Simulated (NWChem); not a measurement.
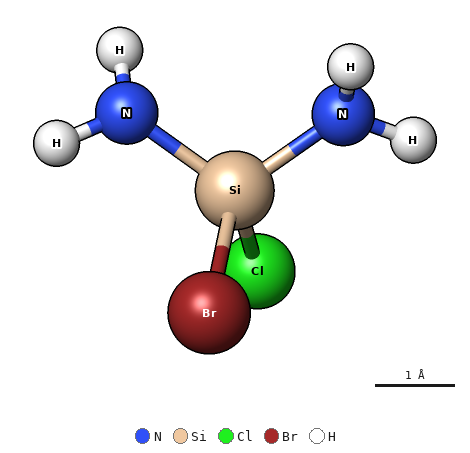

*The input geometry (ball-and-stick view, seen at a tilt).*

Bond lengths as drawn: Br–Si 2.23 Å, Cl–Si 2.06 Å, H–N 1.01 Å and N–Si 1.69 Å.

## Energy and gradient calculation of SiN2H4BrCl

The run: energy and gradient calculation of SiN2H4BrCl, SMILES N[Si](N)(Cl)Br. Method and program: B3LYP/6-31G*, RKS (NWChem 7.3.0).

The geometry comes from this level: PBE0-D4/def2-TZVP.

**The input**
```
start work
title "BrClH4N2Si"
memory total 2200 mb
geometry noautosym nocenter noautoz
  N    -0.571500    1.271000   -0.470500
  Si    0.239600   -0.204900   -0.327300
  N    -0.030700   -0.831700    1.217800
  Cl   -0.437500   -1.326700   -1.911500
  Br    2.457300   -0.148100   -0.526500
  H    -0.402700    2.000400    0.203600
  H    -0.804300    1.635100   -1.379700
  H    -0.972800   -0.947900    1.555600
  H     0.611000   -1.493400    1.621400
end
basis spherical bse
  N library 6-31G*
  Si library 6-31G*
  Cl library 6-31G*
  Br library 6-31G*
  H library 6-31G*
end
dft
  xc b3lyp
  grid fine
  convergence energy 1e-08
  maxiter 100
  mulliken
  print low
end
task dft gradient
```

Command:
```bash
nwchem work.nw > work.out
```

**What the program printed**
```
Northwest Computational Chemistry Package (NWChem) 7.3.0
             --------------------------------------------------------

           Job information
           ---------------

    nwchem branch   = 7.3.0
    use scalapack   = T
    input           = work.nw
    prefix          = work.
    data base       = ./work.db
    status          = startup
    nproc           =        1

           Memory information
           ------------------

    heap     =     72089596 doubles =      550.0 Mbytes
    stack    =     72089601 doubles =      550.0 Mbytes
    global   =    144179200 doubles =     1100.0 Mbytes (distinct from heap & stack)
    total    =    288358397 doubles =     2200.0 Mbytes
    verify   = yes
    hardfail = no

           Directory information
           ---------------------

  0 permanent = .
  0 scratch   = .

                                NWChem Input Module
                                -------------------

                                    BrClH4N2Si
                                    ----------

 Scaling coordinates for geometry "geometry" by  1.889725989
 (inverse scale =  0.529177249)

                             Geometry "geometry" -> ""
                             -------------------------

 Output coordinates in angstroms (scale by  1.889725989 to convert to a.u.)

  No.       Tag          Charge          X              Y              Z
 ---- ---------------- ---------- -------------- -------------- --------------
    1 N                    7.0000    -0.57150000     1.27100000    -0.47050000
    2 Si                  14.0000     0.23960000    -0.20490000    -0.32730000
    3 N                    7.0000    -0.03070000    -0.83170000     1.21780000
    4 Cl                  17.0000    -0.43750000    -1.32670000    -1.91150000
    5 Br                  35.0000     2.45730000    -0.14810000    -0.52650000
    6 H                    1.0000    -0.40270000     2.00040000     0.20360000
    7 H                    1.0000    -0.80430000     1.63510000    -1.37970000
    8 H                    1.0000    -0.97280000    -0.94790000     1.55560000
    9 H                    1.0000     0.61100000    -1.49340000     1.62140000

      Atomic Mass
      -----------

      N                 14.003070
      Si                27.976930
      Cl                34.968850
      Br                79.916500
      H                  1.007825

 Effective nuclear repulsion energy (a.u.)     525.3729781807

            Nuclear Dipole moment (a.u.)
            ----------------------------
        X                 Y               Z
 ---------------- ---------------- ----------------
   143.8803352637   -49.7691464434   -91.2231205919

            XYZ format geometry
            -------------------
     9
 geometry
 N                    -0.57150000     1.27100000    -0.47050000
 Si                    0.23960000    -0.20490000    -0.32730000
 N                    -0.03070000    -0.83170000     1.21780000
 Cl                   -0.43750000    -1.32670000    -1.91150000
 Br                    2.45730000    -0.14810000    -0.52650000
 H                    -0.40270000     2.00040000     0.20360000
 H                    -0.80430000     1.63510000    -1.37970000
 H                    -0.97280000    -0.94790000     1.55560000
 H                     0.61100000    -1.49340000     1.62140000

 ==============================================================================
                                internuclear distances
 ------------------------------------------------------------------------------
       center one      |      center two      | atomic units |  angstroms
 ------------------------------------------------------------------------------
    2 Si               |   1 N                |     3.19396  |     1.69017
    3 N                |   2 Si               |     3.19206  |     1.68916
    4 Cl               |   2 Si               |     3.88503  |     2.05587
    5 Br               |   2 Si               |     4.20909  |     2.22735
    6 H                |   1 N                |     1.90378  |     1.00744
    7 H                |   1 N                |     1.90235  |     1.00668
    8 H                |   3 N                |     1.90400  |     1.00755
    9 H                |   3 N                |     1.90152  |     1.00624
 ------------------------------------------------------------------------------
                         number of included internuclear distances:          8
 ==============================================================================

 ==============================================================================
                                 internuclear angles
 ------------------------------------------------------------------------------
        center 1       |       center 2       |       center 3       |  degrees
 ------------------------------------------------------------------------------
    2 Si               |   1 N                |   6 H                |   119.68
    2 Si               |   1 N                |   7 H                |   120.22
    6 H                |   1 N                |   7 H                |   112.41
    1 N                |   2 Si               |   3 N                |   108.95
    1 N                |   2 Si               |   4 Cl               |   104.66
    1 N                |   2 Si               |   5 Br               |   116.61
    3 N                |   2 Si               |   4 Cl               |   116.72
    3 N                |   2 Si               |   5 Br               |   104.51
    4 Cl               |   2 Si               |   5 Br               |   105.84
    2 Si               |   3 N                |   8 H                |   119.94
    2 Si               |   3 N                |   9 H                |   120.59
    8 H                |   3 N                |   9 H                |   112.70
 ------------------------------------------------------------------------------
                            number of included internuclear angles:         12
 ==============================================================================

                      Basis "ao basis" -> "" (spherical)
                      -----
  [basis functions not shown]

 Summary of "ao basis" -> "" (spherical)
 ------------------------------------------------------------------------------
       Tag                 Description            Shells   Functions and Types
 ---------------- ------------------------------  ------  ---------------------
 N                           6-31G*                  6       14   3s2p1d
 Si                          6-31G*                  8       18   4s3p1d
 Cl                          6-31G*                  8       18   4s3p1d
 Br                          6-31G*                 12       32   5s4p3d
 H                           6-31G*                  2        2   2s

                                 NWChem DFT Module
                                 -----------------

                                    BrClH4N2Si

  Caching 1-el integrals
   Time after variat. SCF:      0.9

     ---------------------------------------------
      Total Density - Mulliken Population Analysis
     ---------------------------------------------

    Atom       Charge   Shell Charges
 -----------   ------   -------------------------------------------------------
    1 N    7     8.18   2.00  0.82  2.68  0.80  1.86  0.01
    2 Si  14    12.61   2.00  2.00  5.97  0.79  1.23  0.07  0.29  0.27
    3 N    7     8.18   2.00  0.82  2.68  0.81  1.87  0.01
    4 Cl  17    17.41   2.00  2.00  5.98  1.37  3.71  0.57  1.77  0.01
    5 Br  35    35.42   2.00  2.00  6.00  2.00  5.99  1.56  3.94  0.39  1.52  6.97  2.93  0.12
    6 H    1     0.55   0.41  0.14
    7 H    1     0.55   0.40  0.15
    8 H    1     0.55   0.41  0.14
    9 H    1     0.55   0.40  0.15
   Time prior to 1st pass:      0.9

           Memory utilization after 1st SCF pass:
           Heap Space remaining (MW):       35.22            35224148
          Stack Space remaining (MW):       72.09            72088820

   convergence    iter        energy       DeltaE   RMS-Dens  Diis-err    time
 ---------------- ----- ----------------- --------- --------- ---------  ------
 d= 0,ls=0.0,diis     1  -3435.5505836003 -3.96D+03  1.15D-02  7.18D-01     3.4
 d= 0,ls=0.0,diis     2  -3435.5575350896 -6.95D-03  6.42D-03  5.99D-01     6.1
 d= 0,ls=0.0,diis     3  -3435.6236116961 -6.61D-02  1.50D-03  4.02D-02     8.7
 d= 0,ls=0.0,diis     4  -3435.6280236808 -4.41D-03  4.76D-04  2.84D-03    11.3
 d= 0,ls=0.0,diis     5  -3435.6283185661 -2.95D-04  1.10D-04  1.51D-04    13.8
  Resetting Diis
 d= 0,ls=0.0,diis     6  -3435.6283385443 -2.00D-05  1.72D-05  2.72D-06    16.3
 d= 0,ls=0.0,diis     7  -3435.6283388686 -3.24D-07  7.68D-06  1.83D-07    18.9
 d= 0,ls=0.0,diis     8  -3435.6283388669  1.64D-09  4.03D-06  1.87D-07    21.4

         Total DFT energy =    -3435.628338866914
      One electron energy =    -5818.370898394017
           Coulomb energy =     2013.442839339422
    Exchange-Corr. energy =     -156.073257993007
 Nuclear repulsion energy =      525.372978180688

 Numeric. integr. density =       83.999999961725

     Total iterative time =     20.5s

     ---------------------------------------------
      Total Density - Mulliken Population Analysis
     ---------------------------------------------

    Atom       Charge   Shell Charges
 -----------   ------   -------------------------------------------------------
    1 N    7     7.81   2.00  0.77  2.56  0.82  1.65  0.02
    2 Si  14    13.24   2.00  2.00  5.96  0.91  1.66 -0.01  0.35  0.38
    3 N    7     7.82   2.00  0.77  2.57  0.82  1.65  0.02
    4 Cl  17    17.25   2.00  2.00  5.97  1.40  3.65  0.54  1.66  0.02
    5 Br  35    35.26   2.00  2.00  6.00  2.00  5.99  1.63  3.88  0.31  1.44  6.95  2.92  0.16
    6 H    1     0.65   0.50  0.15
    7 H    1     0.65   0.50  0.15
    8 H    1     0.65   0.50  0.15
    9 H    1     0.65   0.50  0.15

     -------------------------------------------
      Total Density - Lowdin Population Analysis
     -------------------------------------------

    Atom       Charge   Shell Charges
 -----------   ------   -------------------------------------------------------
    1 N    7     7.61   1.99  0.70  2.40  0.56  1.91  0.03
    2 Si  14    13.50   2.00  1.97  5.88  0.58  1.50  0.27  0.77  0.55
    3 N    7     7.61   1.99  0.70  2.41  0.56  1.92  0.03
    4 Cl  17    17.16   2.00  1.99  5.91  1.17  3.39  0.64  2.03  0.02
    5 Br  35    35.18   2.00  2.00  5.99  2.00  5.90  1.28  3.54  0.56  1.88  6.71  3.08  0.24
    6 H    1     0.74   0.47  0.27
    7 H    1     0.74   0.47  0.27
    8 H    1     0.74   0.47  0.27
    9 H    1     0.73   0.47  0.27

                         DFT ENERGY GRADIENTS

    atom               coordinates                        gradient
                 x          y          z           x          y          z
   1 N      -1.079978   2.401842  -0.889116    0.005092  -0.003229   0.000212
   2 Si      0.452778  -0.387205  -0.618507   -0.002379  -0.000131   0.000030
   3 N      -0.058015  -1.571685   2.301308   -0.000234  -0.000094  -0.005554
   4 Cl     -0.826755  -2.507099  -3.612211    0.004088   0.005850   0.008214
   5 Br      4.643624  -0.279868  -0.994941   -0.009141  -0.000310   0.000532
   6 H      -0.760993   3.780208   0.384748   -0.000864  -0.003818  -0.003529
   7 H      -1.519907   3.089891  -2.607255    0.001461  -0.002407   0.004446
   8 H      -1.838325  -1.791271   2.939658    0.004925   0.000646  -0.001785
   9 H       1.154623  -2.822117   3.064002   -0.002948   0.003494  -0.002566

 Task  times  cpu:       35.6s     wall:       35.6s
 Total times  cpu:       35.6s     wall:       35.6s
```

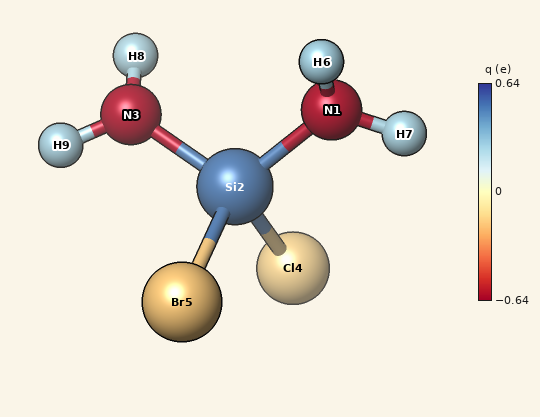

*Löwdin charges, as the colour of each atom (ball-and-stick view, seen at a tilt; atoms are numbered from 1 in the order of the input).*

By element: N −0.61, Si +0.50, Cl −0.16, Br −0.18 and H +0.26 to +0.27 e.

**Results in brief**

- outcome: converged
- total energy: −3435.628339 hartree
- largest force: 0.560 eV/Å
- hardware: 1 thread of Intel Xeon (Granite Rapids), 16 GiB of memory available, shared host
- wall time: 36 s
- peak memory: 0.13 GiB
